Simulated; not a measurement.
# Single-point calculation of GaSb

GaSb (slab, 4 atoms in the cell), computed with DFT PBE+D3(BJ), scalar-relativistic, plane waves, PAW, PAW set soft_1, no spin polarisation.

Figures and captions count atoms from 1; the log counts them from 0 in places.

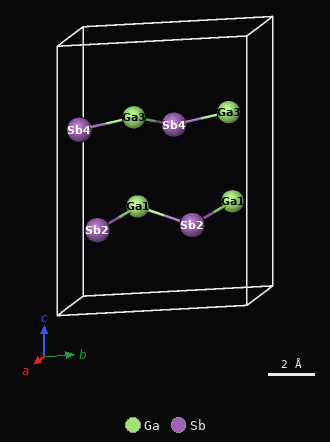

**Figure 1.** The input geometry (ball-and-stick view of the 1 × 2 repeat of the cell, with the vacuum cut short, seen slightly off an axis; atoms are numbered from 1 in the order of the input). Near neighbours in the crystal (not all of them lie inside the picture): Ga has 3 Sb at 2.61 Å; Sb has 3 Ga at 2.61 Å.

## Input file
```yaml
crystal:
  lattice:
    - [4.3491655393, 0.0, 0.0]
    - [-2.1745827696, 3.7664878423, 0.0]
    - [0.0, 0.0, 18.9102905197]
  atoms:
    - { symbol: Ga, position: [0.3333333333, 0.6666666667, 0.2752546427] }
    - { symbol: Sb, position: [0.6666666667, 0.3333333333, 0.2379656725] }
    - { symbol: Ga, position: [0.8888888889, 0.7777777778, 0.513492403] }
    - { symbol: Sb, position: [0.5555555556, 1.1111111111, 0.4762034328] }
basis:
  ecutwfc: 420
kpoints:
  mp_grid: { grid: [6, 6, 1] }
hamiltonian:
  xc: pbe
  pseudopotentials: { kind: paw, paw: { folder: soft_1 } }
  dispersion: d3bj
scf:
  occupations: { method: gaussian, width: 0.05 }
output:
  forces: true
  eigenvalues: true
  write_density: true
  write_potential: true
  elf: true
  volumetric_format: npy
efield:
  axis: 3
  dipole_correction: true
  ramp_width: 0.04
```

Launch command:
```bash
dft run input.yaml --threads 1 --pin off --max-ram 3072MiB --backend cpu --events-out ev --progress --plain --runs-dir out
```

## What the program printed
```
Engine: dft, x86_64-unknown-linux-gnu
Pseudopotentials: kind: paw
Pseudopotential: Ga, paw, valence charge 13, recommended cutoff 420 eV (normal), [file]
Pseudopotential: Sb, paw, valence charge 15, recommended cutoff 420 eV (normal), [file]
Functional definition: PBE
  parameter kappa = 0.804
  parameter beta = 0.06672455060314922
  exchange = pbe_x(kappa = kappa, mu = beta*pi^2/3)
  correlation = pbe_c(beta = beta)
Crystal: 4 atoms, lattice volume = 309.771 Å³
Basis set: ecut = 420 eV, 6069 PW (Γ), exchange–correlation on 60×60×256 points (8 copies of the dense FFT grid, shifted against one another)
Bands: 34, of which v1, the nominal top of the filled ones, is band 28 counted from 1 (27 counted from 0)
Symmetry: 2 space group operations
Space group: Cm (ITA 8), of the structure as read, at distance tolerance 6.8e-5 Å
k-points: 13 of 36 (time reversal used)
Non-local potential: Ga, projectors of the file, l = 0: 2, l = 1: 2, l = 2: 3, l = 3: 1
Non-local potential: Sb, projectors of the file, l = 0: 2, l = 1: 2, l = 2: 2, l = 3: 1
PAW form: soft (Blöchl's): semilocal exchange-correlation on the pseudo side does not see the compensation charge
PAW one-centre angular grid: Ga, 590 points (default); XC on 64 Gauss nodes
PAW one-centre angular grid: Sb, 590 points (default); XC on 64 Gauss nodes
Initial density: superposition of atomic densities (neutral atoms: chi_scale 0, normalization atom)
Initial wavefunctions: pseudopotential atomic-orbital guess
Functional: x = pbe(κ = 0.804, μ = 0.2195149727645171), c = pbe(β = 0.06672455060314922)
iter 1 solved again at ethr=2.02e-3 eV; its pass at ethr=3.10e-3 eV (dr2=1.13e0 eV) is discarded
SCF iter   1: F=—  HF=-20535.289243 eV  |F-HF|=—  |Δ(HF+E_count)|=         —  Δρ=1.68e-2  dr2=1.13e0  ethr=2.02e-3  p=0.000 e·Å  D=9.27e-8 V/Å  ΔV_dip=-0.00 eV  dr2_dipole=9.04e-2  V_vac-E_F(+/−)=5.36/5.36 eV  ⟨swp⟩=1.0  Hψ=2483  notcnv=0
efield: sawtooth ramp at fractional position 0.8557 (placed from the atoms, in the widest stretch of the axis that holds none; the zero of the levels goes with the place), width 0.0400; the density the first Hamiltonian is built on has a dipole p = 0.000 e·Å; the dipole correction subtracts the counter field D = 9.27e-8 V/Å, which shifts the + side's vacuum level by -0.00 eV against the − side's; the planar-averaged density in the ramp window peaks in size at 1.0e-6 e/Å³
preconditioner: auto → Resta (q_TF=auto, 2.052 Å⁻¹)  ε∞=1.9  [insulator: Δε(μ)=0.577 eV  Ē_g=13.039 eV  σ=0.050 eV  W_gap=1.00  n_scr=54 (ndim 8)  ℏωp=12.7 eV  f_vac=0.524  D(μ)=0.00/eV (n_scr^D=0)  ε∞_Penn≈1.9  vacuum switching on, ρ_ref=1.2e-2 e/Å³]
SCF iter   2: F=—  HF=-20535.144949 eV  |F-HF|=—  |Δ(HF+E_count)|=   1.44e-1  Δρ=9.13e-3  dr2=6.01e-1  ethr=2.02e-3  p=0.160 e·Å  D=9.36e-2 V/Å  ΔV_dip=-1.77 eV  dr2_dipole=2.39e-1  V_vac-E_F(+/−)=3.93/5.70 eV  ⟨swp⟩=4.2  Hψ=1139  notcnv=0  defer=17
preconditioner: auto → LDOS  [insulator: Δε(μ)=0.223 eV  Ē_g=13.287 eV  σ=0.050 eV  W_gap=0.50  n_scr=54 (ndim 8)  ℏωp=12.7 eV  f_vac=0.529  D(μ)=1.26/eV (n_scr^D=4)  ε∞_Penn≈1.9  β→1.0]
SCF iter   3: F=—  HF=-20535.073035 eV  |F-HF|=—  |Δ(HF+E_count)|=   7.19e-2  Δρ=3.11e-3  dr2=4.01e-2  ethr=1.07e-3  p=0.089 e·Å  D=5.20e-2 V/Å  ΔV_dip=-0.98 eV  dr2_dipole=5.06e-6  V_vac-E_F(+/−)=4.04/5.03 eV  ⟨swp⟩=2.9  Hψ=691  notcnv=0  defer=24
SCF iter   4: F=—  HF=-20535.081901 eV  |F-HF|=—  |Δ(HF+E_count)|=   8.87e-3  Δρ=1.98e-3  dr2=5.60e-2  ethr=7.17e-5  p=0.084 e·Å  D=4.88e-2 V/Å  ΔV_dip=-0.92 eV  dr2_dipole=6.03e-4  V_vac-E_F(+/−)=3.88/4.80 eV  ⟨swp⟩=3.2  Hψ=948  notcnv=0  defer=24
SCF iter   5: F=—  HF=-20535.072731 eV  |F-HF|=—  |Δ(HF+E_count)|=   9.17e-3  Δρ=7.16e-4  dr2=5.87e-3  ethr=7.17e-5  p=0.082 e·Å  D=4.82e-2 V/Å  ΔV_dip=-0.91 eV  dr2_dipole=3.55e-4  V_vac-E_F(+/−)=3.99/4.90 eV  ⟨swp⟩=2.9  Hψ=842  notcnv=0  defer=24
SCF iter   6: F=—  HF=-20535.071530 eV  |F-HF|=—  |Δ(HF+E_count)|=   1.20e-3  Δρ=1.17e-4  dr2=2.53e-4  ethr=1.05e-5  p=0.082 e·Å  D=4.78e-2 V/Å  ΔV_dip=-0.90 eV  dr2_dipole=8.01e-5  V_vac-E_F(+/−)=3.95/4.85 eV  ⟨swp⟩=3.0  Hψ=726  notcnv=0  defer=24
SCF iter   7: F=—  HF=-20535.071504 eV  |F-HF|=—  |Δ(HF+E_count)|=   2.63e-5  Δρ=5.09e-5  dr2=5.36e-5  ethr=4.52e-7  p=0.081 e·Å  D=4.72e-2 V/Å  ΔV_dip=-0.89 eV  dr2_dipole=2.78e-5  V_vac-E_F(+/−)=3.95/4.84 eV  ⟨swp⟩=2.6  Hψ=623  notcnv=0  defer=24
SCF iter   8: F=—  HF=-20535.071570 eV  |F-HF|=—  |Δ(HF+E_count)|=   6.62e-5  Δρ=2.24e-5  dr2=6.36e-6  ethr=9.58e-8  p=0.080 e·Å  D=4.67e-2 V/Å  ΔV_dip=-0.88 eV  dr2_dipole=3.08e-6  V_vac-E_F(+/−)=3.95/4.83 eV  ⟨swp⟩=2.0  Hψ=674  notcnv=0  defer=24
SCF iter   9: F=—  HF=-20535.071569 eV  |F-HF|=—  |Δ(HF+E_count)|=   1.38e-6  Δρ=5.55e-6  dr2=3.66e-7  ethr=1.14e-8  p=0.080 e·Å  D=4.65e-2 V/Å  ΔV_dip=-0.88 eV  dr2_dipole=1.01e-7  V_vac-E_F(+/−)=3.95/4.83 eV  ⟨swp⟩=2.0  Hψ=652  notcnv=0  defer=24
SCF iter  10: F=-20535.071569 eV  HF=-20535.071569 eV  |F-HF|=1.24e-8  |Δ(HF+E_count)|=   6.71e-8  Δρ=2.54e-6  dr2=2.87e-8  ethr=1.79e-10  p=0.080 e·Å  D=4.65e-2 V/Å  ΔV_dip=-0.88 eV  dr2_dipole=7.88e-9  V_vac-E_F(+/−)=3.95/4.83 eV  ⟨swp⟩=18.4  Hψ=3727  notcnv=0
SCF 1 converged in 10 iterations: F = -20535.071569 eV  dr2 = 2.87e-8
  greatest PAW one-centre occupation: 0.995 electrons in one spin orbital (limit 2), on the Sb atom at site 3 (counted from 0), in its partial waves of l = 2
```

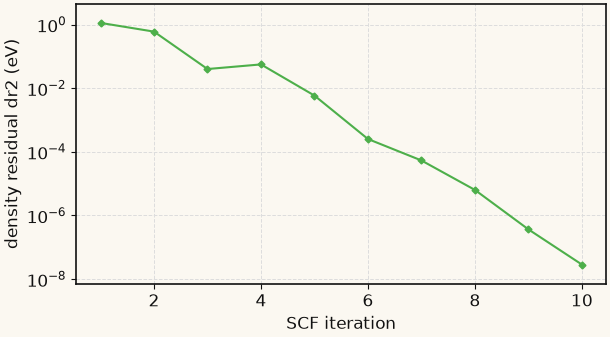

**Figure 2.** Convergence of the self-consistent field: density residual dr2 against the SCF iteration. The residual falls almost steadily, with no more than small rises.

```
WARN: The output density's exchange-correlation potential varies sharply where the density is thin. Do not read a vacuum level from v_tot or v_xc, or from such a field of the output density. On a cell that repeats whose density bears no net charge and no dipole along the vacuum's axis use v_es (v_loc + v_h of the components); under efield.dipole_correction with no amplitude use v_es + v_field, which holds any external_charges[].barrier, or the levels of the report's work_function block, which leave it out; under a non-zero efield.amplitude the vacuum is tilted and has no level; on a cell that repeats and bears such a dipole with no correction it is tilted too, and efield.dipole_correction with no amplitude gives each side of its ramp a level where efield: is served; in a cell that repeats whose density bears a net charge (total_charge, or a fill off its count) it is curved and has none; of a slab under crystal.periodic whose density bears no net charge use v_es, which has a level on each side, short of where the two are joined; of another it falls or rises all the way out and has none; of a slab beside external_charges read slab_vacuum_level instead, which it has where they leave it neutral. The grid or the basis barely resolves most such structure, and the values can differ between equally converged runs; as a rule a tighter scf.convergence.dr2_threshold does not remove it. Where the density itself ripples (under the LDA too) a higher basis.ecutwfc lessens it. The files hold the spikes' plane waves up to the density's cutoff. Files: v_tot_of_output_density and the like, and their columns of v_z.tsv (output.write_potential); v_xc_of_output_density and the like, and their columns of v_comp_z.tsv (output.write_potential_components). Measured: with its Gaussian average of σ = 0.25 Å subtracted twice, the exchange-correlation potential is over 0.1 eV at 1 of the grid points where the equally averaged density (valence and model cores) is under 1e-3 e/Å³, and 0.186 eV at the most among them, at an averaged density of 3.5e-8 e/Å³. See output.write_potential in the manual, Limitations
SCF converged after 10 iterations
Free energy (F): -20535.071569 eV
Harris-Foulkes:  -20535.071569 eV  (|F-HF|=1.24e-8)
Internal energy: -20535.071569 eV  (E = F + TS)
E sigma→0 (E₀):  -20535.071569 eV
Fermi energy:    0.100334 eV
Dipole field:    D = 0.046397 V/Å  (p = 0.079428 e·Å, saw-weighted, corrected)
Work function:   Φ+ = 3.9515 eV   Φ− = 4.8289 eV
Levels:          The Fermi level and band energies are counted from a zero that moves with the ramp; work functions are not
--- Per-component energies (eV) ---
  E_band       = -937.786167
  E_kinetic    = 546.340673
  E_local      = -25665.675727  (includes V_loc(G=0)·N_el)
  E_nonlocal   = 590.262809
  E_hartree    = 12700.166516
  E_xc         = -321.223151
  E_vxc        = -288.981321  (∫ρ·V_xc dr)
  E_paw        = -13065.970878  (= ΣΔE_a)
  E_vpaw       = -1520.138832  (= ΣTr[D̂ρ^β])
  E_aug_tail   = -0.000108  (compensation charges beyond the density's cutoff)
  E_efield     = 0.001843  (sawtooth field / dipole correction)
  E_vefield    = 0.069119  (∫n·V_field dr)
  E_ewald      = 4681.791881
  E_disp       = -0.765426  (pairwise vdW)
  E_smearing   = -0.000000  (= −TS)
  E_closure    = -0.000000  (closes the sum)
  Σ components = -20535.071569   (vs F -20535.071569, Δ=0.00e0)
--- Forces (eV/Å), atoms counted from 1 ---
  atom   1  Ga     0.00000000     0.00459049     0.12786502
  atom   2  Sb     0.00000000     0.04334042    -0.01700193
  atom   3  Ga     0.00000000     0.02493589     0.03773791
  atom   4  Sb    -0.00000000    -0.07286693    -0.14853678
  max |Σ_I F_I| component: 6.42e-5 eV/Å
--- Band table (eV; the first three rows and the last of 13) ---
  k-point 0: bands = ["-28.6821", "-28.6814", "-28.6560", "-28.6498", "-28.6484", "-28.2645", "-28.2637", "-28.2262", "-28.2227", "-28.2221", "-15.1680", "-15.1140", "-15.1131", "-15.0539", "-15.0530", "-14.7831", "-14.7277", "-14.7275", "-14.6652", "-14.6645", "-10.5857", "-10.1519", "-3.4466", "-2.4951", "-0.6482", "-0.6384", "-0.2289", "-0.2289", "0.3116", "0.7158", "2.2295", "3.5194", "3.5851", "3.6458"]
  k-point 1: bands = ["-28.6817", "-28.6811", "-28.6554", "-28.6501", "-28.6483", "-28.2639", "-28.2635", "-28.2256", "-28.2230", "-28.2220", "-15.1633", "-15.1180", "-15.1131", "-15.0563", "-15.0485", "-14.7785", "-14.7315", "-14.7279", "-14.6676", "-14.6600", "-10.3399", "-9.9069", "-3.6802", "-3.2165", "-2.0893", "-1.3891", "-1.0863", "-0.6684", "1.5916", "1.9812", "2.3358", "3.2586", "3.8795", "4.1862"]
  k-point 2: bands = ["-28.6822", "-28.6792", "-28.6541", "-28.6507", "-28.6482", "-28.2644", "-28.2615", "-28.2248", "-28.2231", "-28.2220", "-15.1537", "-15.1264", "-15.1135", "-15.0613", "-15.0394", "-14.7688", "-14.7398", "-14.7284", "-14.6727", "-14.6508", "-9.6751", "-9.2454", "-5.3569", "-4.9491", "-1.9904", "-1.7278", "-1.3044", "-1.0742", "1.0961", "1.5950", "2.0435", "2.5587", "4.5384", "5.1568"]
  k-point 12: bands = ["-28.6823", "-28.6784", "-28.6533", "-28.6501", "-28.6491", "-28.2646", "-28.2605", "-28.2239", "-28.2232", "-28.2225", "-15.1478", "-15.1301", "-15.1158", "-15.0623", "-15.0358", "-14.7623", "-14.7446", "-14.7298", "-14.6742", "-14.6471", "-9.1757", "-8.7414", "-6.1418", "-5.7348", "-2.7959", "-2.3810", "-1.4336", "-0.4410", "0.8438", "1.4932", "3.0370", "3.4197", "4.7360", "4.8891"]
```

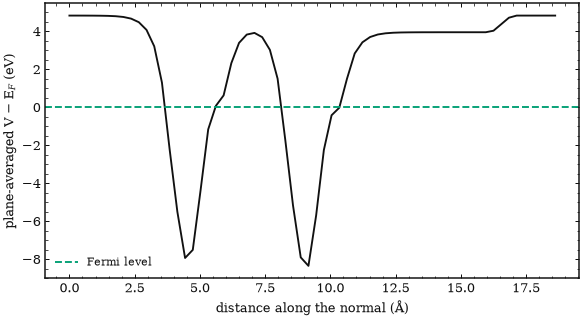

**Figure 3.** Plane average of the electrostatic potential energy of an electron across the cell, from the Fermi level. The vacuum level lies 3.95 eV above the Fermi level on the upper side and 4.83 eV on the lower.

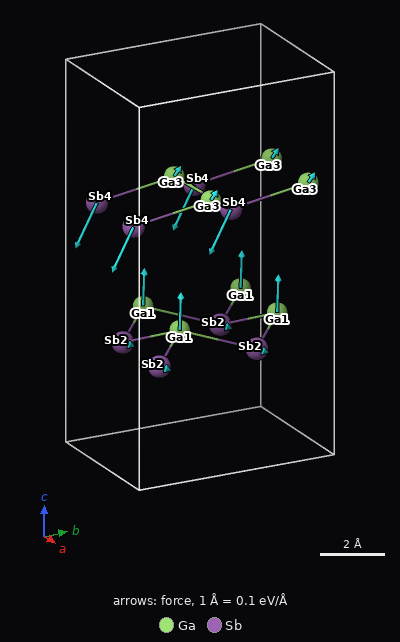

**Figure 4.** Forces on the atoms as teal arrows (ball-and-stick view of the 2 × 2 repeat of the cell, with the vacuum cut short, seen slightly off an axis; atoms are numbered from 1 in the order of the input). The largest act on Sb4 (0.17 eV/Å); Ga1 (0.13 eV/Å). The geometry is not a stationary point of this energy.

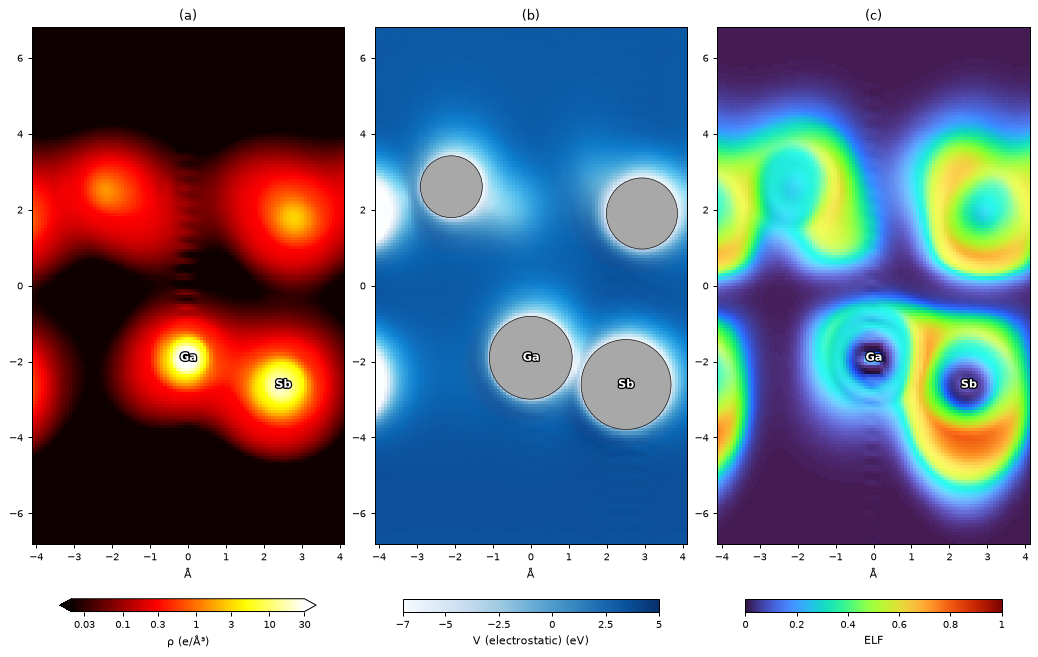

**Figure 5.** (a) valence electron density; (b) electrostatic potential (local pseudopotential plus Hartree) felt by an electron; (c) electron localisation function on the (110) plane of the calculation cell, a cut from vacuum to vacuum. Grey discs, where drawn, cover atomic cores. The plane passes through Ga and Sb nuclei. Ga–Sb (2.61 Å): the density is about 0.44 e/Å³ at the midpoint; the ELF peaks at about 0.70 between the atoms. The density dies away to nearly zero in the vacuum. The fields are those of the smooth PAW valence density.

## Key numbers

```json
{"quantity": "outcome", "value": "converged"}
{"quantity": "electrons treated", "value": "56"}
{"quantity": "free energy", "value": "−20535.0716 eV"}
{"quantity": "work function, top face", "value": "3.95 eV"}
{"quantity": "work function, bottom face", "value": "4.83 eV"}
{"quantity": "Fermi energy", "value": "0.100 eV"}
{"quantity": "gap on the k-point mesh", "value": "0.43 eV"}
{"quantity": "work function (upper face)", "value": "3.95 eV"}
{"quantity": "largest force (length of the vector)", "value": "0.165 eV/Å"}
{"quantity": "hardware", "value": "1 thread of Intel Xeon (Granite Rapids), 32 GiB of memory available, shared host"}
{"quantity": "wall time", "value": "7.7 s"}
{"quantity": "peak memory", "value": "0.55 GiB"}
```

Warnings of the run: the exchange-correlation potential is rough where the density is thin.
